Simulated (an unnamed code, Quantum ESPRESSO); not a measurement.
# Conductance against width: vacuum gaps between two Cu(111) faces, part 2 of 4

Wanted: T at the Fermi level along a series, and its decay constant, for vacuum gaps between two Cu(111) faces.

Quantum ESPRESSO 7.5; plane-wave DFT, PBE, PseudoDojo norm-conserving pseudopotentials; cross-check by the unnamed code with PAW datasets.

So far. Step 2 (Self-consistent run, 4.5 Å): The run needed 14 iterations to bring the estimated error under 1e-07 Ry; the largest force on any atom, held or free, is 0.12 eV/Å.

In doubt: a PseudoDojo file used here is known to give poor structures and forces, which bears on pressures, cells, forces and phonons.

## Step 3: Transmission with pwcond.x, 4.5 Å

Level of this step: transmission by pwcond, lead and junction from one cell; plane-wave DFT, PBE, PseudoDojo norm-conserving pseudopotentials (Quantum ESPRESSO).

prefixt takes both regions from one run: the lead from 0 to bdl, the scattering region from bdl to bds (units of alat). ikind = 1 puts the same lead on both sides. The program's T_tot counts both spins in a run without spin; the tables below give T per spin.

Input file j0.cond.in:

```
&inputcond
  outdir = './out'
  prefixt = 'j0.scf'
  tran_file = 'j0.cond.dat'
  bdl = 2.4494897430
  bds = 10.7298033333
  ikind = 1
  ewind = 4.0
  epsproj = 1e-05
  nz1 = 7
  energy0 = 0.4
  denergy = -0.4
/
10
  0.00000000 0.00000000 0.01562500
  0.00000000 0.12500000 0.09375000
  0.00000000 0.25000000 0.09375000
  0.00000000 0.37500000 0.09375000
  0.00000000 0.50000000 0.04687500
  0.12500000 0.25000000 0.09375000
  0.12500000 0.37500000 0.18750000
  0.12500000 0.50000000 0.18750000
  0.25000000 0.50000000 0.09375000
  0.25000000 0.62500000 0.09375000
3
```

Launch:

```
> OMP_NUM_THREADS=1 mpirun -n 4 pwcond.x -in j0.cond.in > j0.cond.out
```

Output:

```text
[banner, memory and clock lines left out]
Program PWCOND v.7.5 starts

          URL

     ./out/j0.scf.save/

     IMPORTANT: XC functional enforced from input :
     Exchange-correlation= PBE
                           (   1   4   3   4   0   0   0)
     Any further DFT definition will be discarded
     Please, verify this is what you really want

     Reading collected, re-writing distributed wavefunctions

===== INPUT FILE containing all the regions =====

     GEOMETRY:

     lattice parameter (alat)  =       4.8639  a.u.
     the volume                =    1069.2473 (a.u.)^3
     the cross section         =      20.4881 (a.u.)^2
     l of the unit cell        =      10.7298 (alat)
     number of atoms/cell      =           12
     number of atomic types    =            1

     crystal axes: (cart. coord. in units of alat)
               a(1) = (  1.0000  0.0000  0.0000 )
               a(2) = (  0.5000  0.8660  0.0000 )
               a(3) = (  0.0000  0.0000 10.7298 )

   Cartesian axes

     site n.     atom                  positions (alat units)
          1        Cu     tau(  1)=(  0.0000  0.0000 10.7298  )
          2        Cu     tau(  2)=(  0.5000  0.2887  0.8165  )
          3        Cu     tau(  3)=(  1.0000  0.5774  1.6330  )
          4        Cu     tau(  4)=(  0.0000  0.0000  2.4495  )
          5        Cu     tau(  5)=(  0.5000  0.2887  3.2660  )
          6        Cu     tau(  6)=(  1.0000  0.5774  4.0825  )
          7        Cu     tau(  7)=(  0.0000  0.0000  5.8308  )
          8        Cu     tau(  8)=(  0.5000  0.2887  6.6473  )
          9        Cu     tau(  9)=(  1.0000  0.5774  7.4638  )
         10        Cu     tau( 10)=(  0.0000  0.0000  8.2803  )
         11        Cu     tau( 11)=(  0.5000  0.2887  9.0968  )
         12        Cu     tau( 12)=(  1.0000  0.5774  9.9133  )

     nr1s                      =           30
     nr2s                      =           30
     nr3s                      =          320
     nr1sx                     =           30
     nr2sx                     =           30
     nr3sx                     =          320
     nr1                       =           30
     nr2                       =           30
     nr3                       =          320
     nr1x                      =           30
     nr2x                      =           30
     nr3x                      =          320

 _______________________________
  Radii of nonlocal spheres:

     type       ibeta     ang. mom.          radius (alat units)
       Cu         1         0                    0.2405
       Cu         2         0                    0.2591
       Cu         3         1                    0.2940
       Cu         4         1                    0.3002
       Cu         5         2                    0.3598
       Cu         6         2                    0.3639
----- General information -----

--- T calc. with identical leads (ikind=1) ---

     nrx                       =           30
     nry                       =           30
     nz1                       =            7

     energy0               =         4.0E-01
     denergy               =        -4.0E-01
     nenergy               =          3
     ecut2d                =         8.4E+01
     ewind                 =         4.0E+00
     epsproj               =         1.0E-05

     number of k_|| points=   10
                       cryst. coord.
        k(    1) = (   0.0000000   0.0000000), wk =   0.0156250
        k(    2) = (   0.0000000   0.1250000), wk =   0.0937500
        k(    3) = (   0.0000000   0.2500000), wk =   0.0937500
        k(    4) = (   0.0000000   0.3750000), wk =   0.0937500
        k(    5) = (   0.0000000   0.5000000), wk =   0.0468750
        k(    6) = (   0.1250000   0.2500000), wk =   0.0937500
        k(    7) = (   0.1250000   0.3750000), wk =   0.1875000
        k(    8) = (   0.1250000   0.5000000), wk =   0.1875000
        k(    9) = (   0.2500000   0.5000000), wk =   0.0937500
        k(   10) = (   0.2500000   0.6250000), wk =   0.0937500
----- Information about left/right lead -----

     nocros                   =           18
     noins                    =           36
     norb                     =           72
     norbf                    =          180
     nrz                      =           73

      iorb      type   ibeta   ang. mom.   m       position (alat)
        1        1       1        0        1   taunew(   1)=(  0.0000  0.0000  0.0000)
        2        1       2        0        1   taunew(   2)=(  0.0000  0.0000  0.0000)
        3        1       3        1        1   taunew(   3)=(  0.0000  0.0000  0.0000)
        4        1       3        1        2   taunew(   4)=(  0.0000  0.0000  0.0000)
        5        1       3        1        3   taunew(   5)=(  0.0000  0.0000  0.0000)
        6        1       4        1        1   taunew(   6)=(  0.0000  0.0000  0.0000)
        7        1       4        1        2   taunew(   7)=(  0.0000  0.0000  0.0000)
        8        1       4        1        3   taunew(   8)=(  0.0000  0.0000  0.0000)
        9        1       5        2        1   taunew(   9)=(  0.0000  0.0000  0.0000)
       10        1       5        2        2   taunew(  10)=(  0.0000  0.0000  0.0000)
       11        1       5        2        3   taunew(  11)=(  0.0000  0.0000  0.0000)
       12        1       5        2        4   taunew(  12)=(  0.0000  0.0000  0.0000)
       13        1       5        2        5   taunew(  13)=(  0.0000  0.0000  0.0000)
       14        1       6        2        1   taunew(  14)=(  0.0000  0.0000  0.0000)
       15        1       6        2        2   taunew(  15)=(  0.0000  0.0000  0.0000)
       16        1       6        2        3   taunew(  16)=(  0.0000  0.0000  0.0000)
       17        1       6        2        4   taunew(  17)=(  0.0000  0.0000  0.0000)
       18        1       6        2        5   taunew(  18)=(  0.0000  0.0000  0.0000)
       19        1       1        0        1   taunew(  19)=(  0.5000  0.2887  0.8165)
       20        1       2        0        1   taunew(  20)=(  0.5000  0.2887  0.8165)
       21        1       3        1        1   taunew(  21)=(  0.5000  0.2887  0.8165)
       22        1       3        1        2   taunew(  22)=(  0.5000  0.2887  0.8165)
       23        1       3        1        3   taunew(  23)=(  0.5000  0.2887  0.8165)
       24        1       4        1        1   taunew(  24)=(  0.5000  0.2887  0.8165)
       25        1       4        1        2   taunew(  25)=(  0.5000  0.2887  0.8165)
       26        1       4        1        3   taunew(  26)=(  0.5000  0.2887  0.8165)
       27        1       5        2        1   taunew(  27)=(  0.5000  0.2887  0.8165)
[...]
116        1       4        1        3   taunew( 116)=(  0.0000  0.0000  5.8308)
      117        1       5        2        1   taunew( 117)=(  0.0000  0.0000  5.8308)
      118        1       5        2        2   taunew( 118)=(  0.0000  0.0000  5.8308)
      119        1       5        2        3   taunew( 119)=(  0.0000  0.0000  5.8308)
      120        1       5        2        4   taunew( 120)=(  0.0000  0.0000  5.8308)
      121        1       5        2        5   taunew( 121)=(  0.0000  0.0000  5.8308)
      122        1       6        2        1   taunew( 122)=(  0.0000  0.0000  5.8308)
      123        1       6        2        2   taunew( 123)=(  0.0000  0.0000  5.8308)
      124        1       6        2        3   taunew( 124)=(  0.0000  0.0000  5.8308)
      125        1       6        2        4   taunew( 125)=(  0.0000  0.0000  5.8308)
      126        1       6        2        5   taunew( 126)=(  0.0000  0.0000  5.8308)
      127        1       1        0        1   taunew( 127)=(  0.5000  0.2887  6.6473)
      128        1       2        0        1   taunew( 128)=(  0.5000  0.2887  6.6473)
      129        1       3        1        1   taunew( 129)=(  0.5000  0.2887  6.6473)
      130        1       3        1        2   taunew( 130)=(  0.5000  0.2887  6.6473)
      131        1       3        1        3   taunew( 131)=(  0.5000  0.2887  6.6473)
      132        1       4        1        1   taunew( 132)=(  0.5000  0.2887  6.6473)
      133        1       4        1        2   taunew( 133)=(  0.5000  0.2887  6.6473)
      134        1       4        1        3   taunew( 134)=(  0.5000  0.2887  6.6473)
      135        1       5        2        1   taunew( 135)=(  0.5000  0.2887  6.6473)
      136        1       5        2        2   taunew( 136)=(  0.5000  0.2887  6.6473)
      137        1       5        2        3   taunew( 137)=(  0.5000  0.2887  6.6473)
      138        1       5        2        4   taunew( 138)=(  0.5000  0.2887  6.6473)
      139        1       5        2        5   taunew( 139)=(  0.5000  0.2887  6.6473)
      140        1       6        2        1   taunew( 140)=(  0.5000  0.2887  6.6473)
      141        1       6        2        2   taunew( 141)=(  0.5000  0.2887  6.6473)
      142        1       6        2        3   taunew( 142)=(  0.5000  0.2887  6.6473)
      143        1       6        2        4   taunew( 143)=(  0.5000  0.2887  6.6473)
      144        1       6        2        5   taunew( 144)=(  0.5000  0.2887  6.6473)
      145        1       1        0        1   taunew( 145)=(  1.0000  0.5774  7.4638)
      146        1       2        0        1   taunew( 146)=(  1.0000  0.5774  7.4638)
      147        1       3        1        1   taunew( 147)=(  1.0000  0.5774  7.4638)
      148        1       3        1        2   taunew( 148)=(  1.0000  0.5774  7.4638)
      149        1       3        1        3   taunew( 149)=(  1.0000  0.5774  7.4638)
      150        1       4        1        1   taunew( 150)=(  1.0000  0.5774  7.4638)
      151        1       4        1        2   taunew( 151)=(  1.0000  0.5774  7.4638)
      152        1       4        1        3   taunew( 152)=(  1.0000  0.5774  7.4638)
      153        1       5        2        1   taunew( 153)=(  1.0000  0.5774  7.4638)
      154        1       5        2        2   taunew( 154)=(  1.0000  0.5774  7.4638)
      155        1       5        2        3   taunew( 155)=(  1.0000  0.5774  7.4638)
      156        1       5        2        4   taunew( 156)=(  1.0000  0.5774  7.4638)
      157        1       5        2        5   taunew( 157)=(  1.0000  0.5774  7.4638)
      158        1       6        2        1   taunew( 158)=(  1.0000  0.5774  7.4638)
      159        1       6        2        2   taunew( 159)=(  1.0000  0.5774  7.4638)
      160        1       6        2        3   taunew( 160)=(  1.0000  0.5774  7.4638)
      161        1       6        2        4   taunew( 161)=(  1.0000  0.5774  7.4638)
      162        1       6        2        5   taunew( 162)=(  1.0000  0.5774  7.4638)
      163        1       1        0        1   taunew( 163)=(  0.0000  0.0000  8.2803)
      164        1       2        0        1   taunew( 164)=(  0.0000  0.0000  8.2803)
      165        1       3        1        1   taunew( 165)=(  0.0000  0.0000  8.2803)
      166        1       3        1        2   taunew( 166)=(  0.0000  0.0000  8.2803)
      167        1       3        1        3   taunew( 167)=(  0.0000  0.0000  8.2803)
      168        1       4        1        1   taunew( 168)=(  0.0000  0.0000  8.2803)
      169        1       4        1        2   taunew( 169)=(  0.0000  0.0000  8.2803)
      170        1       4        1        3   taunew( 170)=(  0.0000  0.0000  8.2803)
      171        1       5        2        1   taunew( 171)=(  0.0000  0.0000  8.2803)
      172        1       5        2        2   taunew( 172)=(  0.0000  0.0000  8.2803)
      173        1       5        2        3   taunew( 173)=(  0.0000  0.0000  8.2803)
      174        1       5        2        4   taunew( 174)=(  0.0000  0.0000  8.2803)
      175        1       5        2        5   taunew( 175)=(  0.0000  0.0000  8.2803)
      176        1       6        2        1   taunew( 176)=(  0.0000  0.0000  8.2803)
      177        1       6        2        2   taunew( 177)=(  0.0000  0.0000  8.2803)
      178        1       6        2        3   taunew( 178)=(  0.0000  0.0000  8.2803)
      179        1       6        2        4   taunew( 179)=(  0.0000  0.0000  8.2803)
      180        1       6        2        5   taunew( 180)=(  0.0000  0.0000  8.2803)
 ngper, shell number =          139          17
 ngper, n2d =          139          71
---  E-Ef =    0.4000000  k =    0.0000000   0.0000000
---  ie =          1  ik =          1
 Nchannels of the left tip =            0
 Right moving states:
   k1(2pi/a)   k2(2pi/a)   E-Ef (eV)
 Left moving states:
   k1(2pi/a)   k2(2pi/a)   E-Ef (eV)

 to transmit
          E-Ef(ev), T =    0.4000000   0.0000000
---  E-Ef =    0.0000000  k =    0.0000000   0.0000000
---  ie =          2  ik =          1
 Nchannels of the left tip =            0
 Right moving states:
   k1(2pi/a)   k2(2pi/a)   E-Ef (eV)
 Left moving states:
   k1(2pi/a)   k2(2pi/a)   E-Ef (eV)

 to transmit
          E-Ef(ev), T =    0.0000000   0.0000000
---  E-Ef =   -0.4000000  k =    0.0000000   0.0000000
---  ie =          3  ik =          1
 Nchannels of the left tip =            0
 Right moving states:
   k1(2pi/a)   k2(2pi/a)   E-Ef (eV)
 Left moving states:
   k1(2pi/a)   k2(2pi/a)   E-Ef (eV)

 to transmit
          E-Ef(ev), T =   -0.4000000   0.0000000
 ngper, shell number =          137          71
 ngper, n2d =          137          78
[... further energies and points left out ...]
---  E-Ef =    0.4000000  k =    0.2500000   0.6250000
---  ie =          1  ik =         10
 Nchannels of the left tip =            0
 Right moving states:
   k1(2pi/a)   k2(2pi/a)   E-Ef (eV)
 Left moving states:
   k1(2pi/a)   k2(2pi/a)   E-Ef (eV)

 to transmit
          E-Ef(ev), T =    0.4000000   0.0000000
---  E-Ef =    0.0000000  k =    0.2500000   0.6250000
---  ie =          2  ik =         10
 Nchannels of the left tip =            0
 Right moving states:
   k1(2pi/a)   k2(2pi/a)   E-Ef (eV)
 Left moving states:
   k1(2pi/a)   k2(2pi/a)   E-Ef (eV)

 to transmit
          E-Ef(ev), T =    0.0000000   0.0000000
---  E-Ef =   -0.4000000  k =    0.2500000   0.6250000
---  ie =          3  ik =         10
 Nchannels of the left tip =            0
 Right moving states:
   k1(2pi/a)   k2(2pi/a)   E-Ef (eV)
 Left moving states:
   k1(2pi/a)   k2(2pi/a)   E-Ef (eV)

 to transmit
          E-Ef(ev), T =   -0.4000000   0.0000000
   T_tot     0.40000      0.24809E+00
   T_tot     0.00000      0.17158E+00
   T_tot    -0.40000      0.12306E+00

Note: The following floating-point exceptions are signalling: IEEE_UNDERFLOW_FLAG
Note: The following floating-point exceptions are signalling: IEEE_UNDERFLOW_FLAG
Note: The following floating-point exceptions are signalling: IEEE_UNDERFLOW_FLAG
Note: The following floating-point exceptions are signalling: IEEE_UNDERFLOW_FLAG
```

This step gave:

| Quantity | Value |
| --- | --- |
| lead channels at the Fermi level, one spin | 0.8906 |
| transmission at the Fermi level, one spin | 0.08579 |
| conductance | 0.08579 G₀ |

Per spin; mean over the k mesh across the current. Open channels, zone mean against energy, zero at the Fermi level:

```
energy (eV)  open channels, zone mean
     -0.400                     0.797
      0.000                     0.891
      0.400                     0.703
```

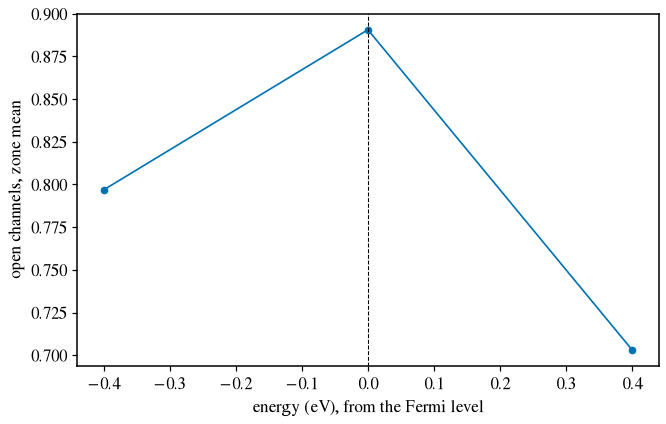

Open channels, zone mean, plotted against energy.

Per spin; mean over the k mesh across the current. Table of transmission, zone mean by energy, zero at the Fermi level:

```csv
energy (eV),"transmission, zone mean"
-0.400,0.0615
0.000,0.0858
0.400,0.124
```

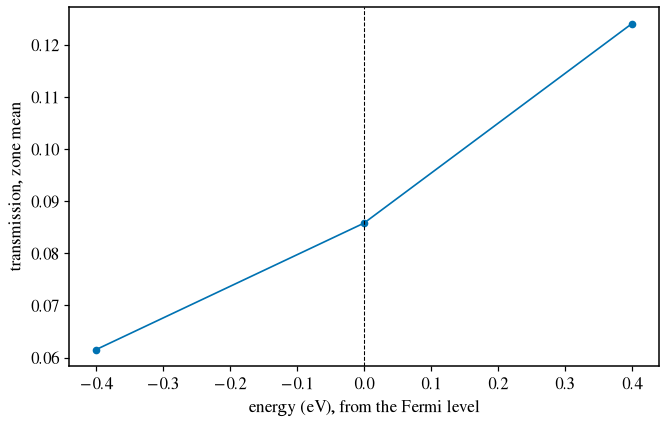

Transmission, zone mean against energy.

At 0.000 eV; k in fractions of b1, b2. Transmission by k point:

```
   k1     k2   weight         t  channels
    0      0  0.01562         0         0
    0  0.125  0.09375    0.4969         1
    0   0.25  0.09375    0.1125         1
    0  0.375  0.09375   0.03444         1
    0    0.5  0.04688  0.004866         1
0.125   0.25  0.09375    0.1565         1
0.125  0.375   0.1875   0.05322         1
0.125    0.5   0.1875  0.002176         1
 0.25    0.5  0.09375   0.00145         1
 0.25  0.625  0.09375         0         0
```

[end of part 2 of 4]

[Logs are printed without paths, hosts, clocks, repeated set-up lines and the standing remarks that a program may print on its own settings, such as how far it seeks lower states.]

[Hosts, paths, dates, database ids (printed as entryN), source tags and the programs' standing remarks are cut or masked in the printed files.]

[Maps of the electrostatic potential energy from the unnamed code leave out the sawtooth potential of an applied field or a dipole correction, so their vacuum need not be flat; planar profiles and work functions include it.]
